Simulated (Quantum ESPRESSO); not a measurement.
# Carriers in Cd2SeS (invented, CuAu-ordered zincblende type), part 5 of 7

How do electrons and holes move in Cd2SeS (invented, CuAu-ordered zincblende type)? Find the band edges, their curvature and the transport coefficients against doping.

Quantum ESPRESSO 7.5; DFT PBE, scalar-relativistic, plane waves, GBRV ultrasoft pseudopotentials.

So far, gap on the ground-state mesh (eV): step 2 (a first look on a coarse mesh) 0.798; step 3 (relaxing the structure) 0.684. The relaxed cell has a = 4.284, c = 6.058 Å (conventional setting).

## 6. Bands along a path

The levels are followed along a path through the zone.

A path through the symmetry points, for the eye.

bands.in reads:

```
&CONTROL
  verbosity = 'high'
  calculation = 'bands'
  prefix      = 'x'
  outdir      = './tmp'
  pseudo_dir  = './pseudo'
/
&SYSTEM
  nbnd = 28
  ibrav       = 0
  nat         = 4
  ntyp        = 3
  ecutwfc     = 40.0
  ecutrho     = 240.0
  occupations = 'fixed'
/
&ELECTRONS
  diago_full_acc = .true.
  diago_thr_init = 1.0d-9
  conv_thr         = 1.0d-12
  mixing_beta      = 0.7
  electron_maxstep = 100
/
ATOMIC_SPECIES
 S      32.0600  S.upf
 Se     78.9710  Se.upf
 Cd    112.4140  Cd.upf
CELL_PARAMETERS angstrom
     4.284436359    0.000000000    0.000000000
     0.000000000    4.284436359    0.000000000
     0.000000000    0.000000000    6.058352114
ATOMIC_POSITIONS crystal
 S      0.000000000   0.000000000   0.000000000
 Se     0.500000000   0.500000000   0.500000000
 Cd     0.000000000   0.500000000   0.238028910
 Cd     0.500000000   0.000000000   0.761971090
K_POINTS crystal
 75
   0.000000000  0.000000000  0.000000000 1
   0.000000000  0.062500000  0.000000000 1
   0.000000000  0.125000000  0.000000000 1
   0.000000000  0.187500000  0.000000000 1
   0.000000000  0.250000000  0.000000000 1
   0.000000000  0.312500000  0.000000000 1
   0.000000000  0.375000000  0.000000000 1
   0.000000000  0.437500000  0.000000000 1
      [... 67 more points cut here ...]
```

The run is started by

```bash
$ OMP_NUM_THREADS=1 mpirun -n 4 pw.x -nk 4 -in bands.in > bands.out
```

The log of the run:

```text
[banner, memory and clock lines left out]
Program PWSCF v.7.5

     Atomic positions and unit cell read from directory:
     ./tmp/x.save/

     Message from routine setup:
     using ibrav=0 with symmetry is DISCOURAGED, use correct ibrav instead

     G-vector sticks info

     bravais-lattice index     =            0
     lattice parameter (alat)  =       8.0964  a.u.
     unit-cell volume          =     750.4789 (a.u.)^3
     number of atoms/cell      =            4
     number of atomic types    =            3
     number of electrons       =        36.00
     number of Kohn-Sham states=           28
     kinetic-energy cutoff     =      40.0000  Ry
     charge density cutoff     =     240.0000  Ry
     Exchange-correlation= SLA  PW   PBE  PBE
                           (   1   4   3   4   0   0   0)

     celldm(1)=   8.096411  celldm(2)=   0.000000  celldm(3)=   0.000000
     celldm(4)=   0.000000  celldm(5)=   0.000000  celldm(6)=   0.000000

     crystal axes: (cart. coord. in units of alat)
               a(1) = (   1.000000   0.000000   0.000000 )
               a(2) = (   0.000000   1.000000   0.000000 )
               a(3) = (   0.000000   0.000000   1.414037 )

     reciprocal axes: (cart. coord. in units 2 pi/alat)
               b(1) = (  1.000000  0.000000  0.000000 )
               b(2) = (  0.000000  1.000000  0.000000 )
               b(3) = (  0.000000  0.000000  0.707195 )

     PseudoPot. # 1 for S  read from file:
     ./pseudo/S.upf
     Pseudo is Ultrasoft + core correction, Zval =  6.0
     Using radial grid of  907 points,  6 beta functions with:
                l(1) =   0
                l(2) =   0
                l(3) =   1
                l(4) =   1
                l(5) =   2
                l(6) =   2
     Q(r) pseudized with  8 coefficients,  rinner =    1.300   1.300   1.300
                                                       1.300   1.300

     PseudoPot. # 2 for Se read from file:
     ./pseudo/Se.upf
     Pseudo is Ultrasoft + core correction, Zval =  6.0
     Using radial grid of  877 points,  6 beta functions with:
                l(1) =   0
                l(2) =   0
                l(3) =   1
                l(4) =   1
                l(5) =   2
                l(6) =   2
     Q(r) pseudized with  8 coefficients,  rinner =    1.300   1.300   1.300
                                                       1.300   1.300

     PseudoPot. # 3 for Cd read from file:
     ./pseudo/Cd.upf
     Pseudo is Ultrasoft + core correction, Zval = 12.0
     Using radial grid of  889 points,  6 beta functions with:
                l(1) =   0
                l(2) =   0
                l(3) =   1
                l(4) =   1
                l(5) =   2
                l(6) =   2
     Q(r) pseudized with  6 coefficients,  rinner =    1.000   1.000   1.000
                                                       1.000   1.000

     atomic species   valence    mass     pseudopotential
     S                 6.00    32.06000     S ( 1.00)
     Se                6.00    78.97100     Se( 1.00)
     Cd               12.00   112.41400     Cd( 1.00)

      8 Sym. Ops. (no inversion) found

   Cartesian axes

     site n.     atom                  positions (alat units)
         1        S      tau(   1) = (   0.0000000   0.0000000   0.0000000  )
         2        Se     tau(   2) = (   0.5000000   0.5000000   0.7070186  )
         3        Cd     tau(   3) = (   0.0000000   0.5000000   0.3365817  )
         4        Cd     tau(   4) = (   0.5000000   0.0000000   1.0774554  )

   Crystallographic axes

     site n.     atom                  positions (cryst. coord.)
         1        S      tau(   1) = (  0.0000000  0.0000000  0.0000000  )
         2        Se     tau(   2) = (  0.5000000  0.5000000  0.5000000  )
         3        Cd     tau(   3) = (  0.0000000  0.5000000  0.2380289  )
         4        Cd     tau(   4) = (  0.5000000  0.0000000  0.7619711  )

     number of k points=    75
                       cart. coord. in units 2pi/alat
        k(    1) = (   0.0000000   0.0000000   0.0000000), wk =   0.0266667
        k(    2) = (   0.0000000   0.0625000   0.0000000), wk =   0.0266667
        k(    3) = (   0.0000000   0.1250000   0.0000000), wk =   0.0266667
        k(    4) = (   0.0000000   0.1875000   0.0000000), wk =   0.0266667
        k(    5) = (   0.0000000   0.2500000   0.0000000), wk =   0.0266667
        k(    6) = (   0.0000000   0.3125000   0.0000000), wk =   0.0266667
        [...]

                       cryst. coord.
        k(    1) = (   0.0000000   0.0000000   0.0000000), wk =   0.0266667
        k(    2) = (   0.0000000   0.0625000   0.0000000), wk =   0.0266667
        k(    3) = (   0.0000000   0.1250000   0.0000000), wk =   0.0266667
        k(    4) = (   0.0000000   0.1875000   0.0000000), wk =   0.0266667
        k(    5) = (   0.0000000   0.2500000   0.0000000), wk =   0.0266667
        k(    6) = (   0.0000000   0.3125000   0.0000000), wk =   0.0266667
        [...]

     Dense  grid:    47029 G-vectors     FFT dimensions: (  40,  40,  60)

     Smooth grid:    25739 G-vectors     FFT dimensions: (  36,  36,  48)

     Dynamical RAM for                 wfc:       1.37 MB

     Dynamical RAM for     wfc (w. buffer):       1.37 MB

     Dynamical RAM for           str. fact:       2.15 MB

     Dynamical RAM for           local pot:       0.00 MB

     Dynamical RAM for          nlocal pot:       3.52 MB

     Dynamical RAM for                qrad:       3.73 MB

     Dynamical RAM for          rho,v,vnew:       4.35 MB

     Dynamical RAM for           G-vectors:       2.89 MB

     Dynamical RAM for          h,s,v(r/c):       0.14 MB

     Dynamical RAM for          <psi|beta>:       0.03 MB

     Dynamical RAM for                 psi:       2.74 MB

     Dynamical RAM for                hpsi:       2.74 MB

     Dynamical RAM for                spsi:       2.74 MB

     Dynamical RAM for      wfcinit/wfcrot:       2.76 MB

     Dynamical RAM for           addusdens:      34.26 MB

     Check: negative core charge=   -0.000001

     The potential is recalculated from file :
     ./tmp/x.save/charge-density

     negative rho (up, down):  4.399E-02 0.000E+00
     Starting wfcs are   26 randomized atomic wfcs +    2 random wfcs

     Band Structure Calculation
     Davidson diagonalization with overlap

     Computing kpt #:     1  of    19 on this pool

     Computing kpt #:     2  of    19 on this pool

     Computing kpt #:     3  of    19 on this pool

     Computing kpt #:     4  of    19 on this pool

     Computing kpt #:     5  of    19 on this pool

     Computing kpt #:     6  of    19 on this pool

     Computing kpt #:     7  of    19 on this pool

     Computing kpt #:     8  of    19 on this pool

     Computing kpt #:     9  of    19 on this pool

     Computing kpt #:    10  of    19 on this pool

     Computing kpt #:    11  of    19 on this pool

     Computing kpt #:    12  of    19 on this pool

     Computing kpt #:    13  of    19 on this pool

     Computing kpt #:    14  of    19 on this pool

     Computing kpt #:    15  of    19 on this pool

     Computing kpt #:    16  of    19 on this pool

     Computing kpt #:    17  of    19 on this pool

     Computing kpt #:    18  of    19 on this pool

     Computing kpt #:    19  of    19 on this pool

     ethr =  1.00E-09,  avg # of iterations = 39.7

     End of band structure calculation

          k = 0.0000 0.0000 0.0000 (  3227 PWs)   bands (ev):

    -7.3580  -6.8794  -2.7985  -2.7985  -2.7961  -2.6133  -2.5344  -2.5344
    -2.4331  -2.4323  -2.3675  -2.0698   1.0501   3.1116   3.1116   4.8514
     4.8978   4.8978   5.5820   8.2950   8.8284  11.0774  11.0774  11.0833
    13.7883  14.9845  14.9845  15.1386

          k = 0.0000 0.0625 0.0000 (  3229 PWs)   bands (ev):

    -7.3490  -6.8794  -2.7962  -2.7918  -2.7914  -2.6135  -2.5372  -2.5346
    -2.4330  -2.4323  -2.3698  -2.0594   1.0557   3.0390   3.1320   4.5939
     4.8100   4.8889   5.8679   8.3813   8.8982  11.0055  11.1009  11.1408
    13.7163  14.7904  14.8530  15.2992

          k = 0.0000 0.1250 0.0000 (  3195 PWs)   bands (ev):

    -7.3227  -6.8799  -2.7891  -2.7796  -2.7697  -2.6166  -2.5456  -2.5309
    -2.4349  -2.4303  -2.3763  -2.0326   1.0704   2.8571   3.1920   4.0889
     4.6870   4.8619   6.3248   8.5518   9.1494  10.8407  11.1698  11.2935
    13.5416  14.3808  14.5041  15.3668

          k = 0.0000 0.1875 0.0000 (  3192 PWs)   bands (ev):

    -7.2815  -6.8822  -2.7778  -2.7619  -2.7314  -2.6254  -2.5590  -2.5176
    -2.4379  -2.4267  -2.3858  -2.0016   1.0881   2.6454   3.2877   3.5674
     4.4882   4.8154   6.7833   8.6988   9.5706  10.6807  11.2788  11.4784
    13.3502  13.9282  14.0525  14.9547

     [... levels at further points cut ...]
          k = 0.5000 0.5000 0.3536 (  3208 PWs)   bands (ev):

    -6.9103  -6.8512  -2.6394  -2.6157  -2.6157  -2.5721  -2.4621  -2.4621
    -2.4234  -2.4234  -1.9705  -1.9290   1.1205   1.1205   2.7308   2.8252
     2.8252   2.8890   9.8105   9.8105  10.1442  10.2365  11.5196  11.6671
    12.7184  12.7184  15.2532  15.2532

     XML data file, pseudopotentials, collected wavefunctions
```

Elapsed: 49 s, on 4 MPI ranks of Arm Neoverse N1, shared host; peak memory 0.09 GiB.

The electronic bands at the labelled points (eV, zero at the Fermi or highest occupied level of the dense run; v1 is the highest filled band, c1 the lowest empty one):

```csv
point,v4,v3,v2,v1,c1,c2,c3,c4
Γ,-1.79,-0.05,0.00,0.00,0.68,3.40,3.93,6.18
X,-1.94,-1.90,-1.00,-0.48,3.71,3.84,5.71,6.08
M,-1.91,-1.74,-1.74,-1.60,3.18,3.58,3.94,3.94
Γ,-1.79,-0.05,0.00,0.00,0.68,3.40,3.93,6.18
Z,-1.23,-1.23,-0.72,-0.72,3.22,3.26,4.43,4.56
R,-0.99,-0.76,-0.70,-0.46,2.46,2.66,6.56,6.57
A,-2.17,-2.07,-2.07,-2.01,4.91,4.91,5.25,5.34
Z,-1.23,-1.23,-0.72,-0.72,3.22,3.26,4.43,4.56
jump to X,-1.94,-1.90,-1.00,-0.48,3.71,3.84,5.71,6.08
R,-0.99,-0.76,-0.70,-0.46,2.46,2.66,6.56,6.57
jump to M,-1.91,-1.74,-1.74,-1.60,3.18,3.58,3.94,3.94
A,-2.17,-2.07,-2.07,-2.01,4.91,4.91,5.25,5.34
```

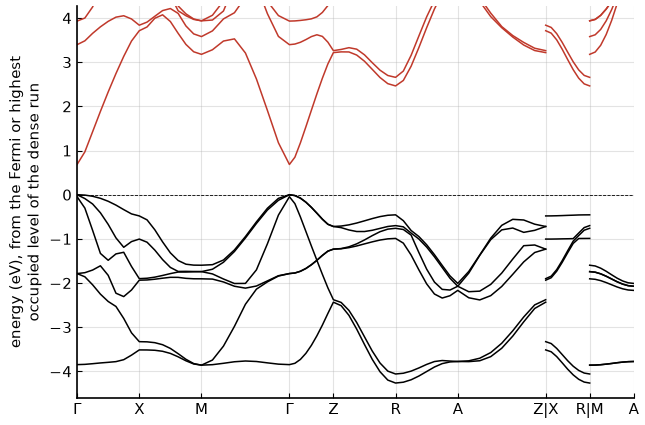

Electronic bands along the path; lines of filled and empty bands in two colours.

On this path the gap is direct, 0.68 eV, with the valence top at Γ and the conduction bottom at Γ.

(Continued in part 6 of 7.)

[Launcher and loader lines and one remark on files are left out of these logs.]

[Logs are printed without paths, hosts, clocks, repeated set-up lines and the standing remarks that a program may print on its own settings, such as how far it seeks lower states.]

[Hosts, paths, dates, database ids (printed as entryN), source tags and the programs' standing remarks are cut or masked in the printed files.]
